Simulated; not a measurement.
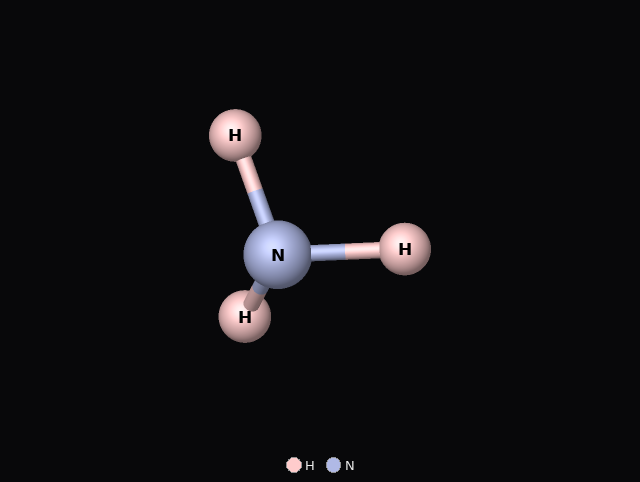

Sticks follow a distance rule. Harmonic vibrations computed with RKS PBE0-D4/def2-TZVP at a stationary point of the same level.

### How many imaginary frequencies does it have?

A minimum: no imaginary frequency, and the lowest mode lies at 1031 cm⁻¹.

### List the wavenumbers.

6 modes: 1031, 1670, 1670, 3502, 3631, 3631 cm⁻¹.

Run time: the PBE0-D4/def2-TZVP vibrational analysis behind this (4 atoms in its input) took 1.2 s on 4 threads (processor not recorded). The program was a development build.
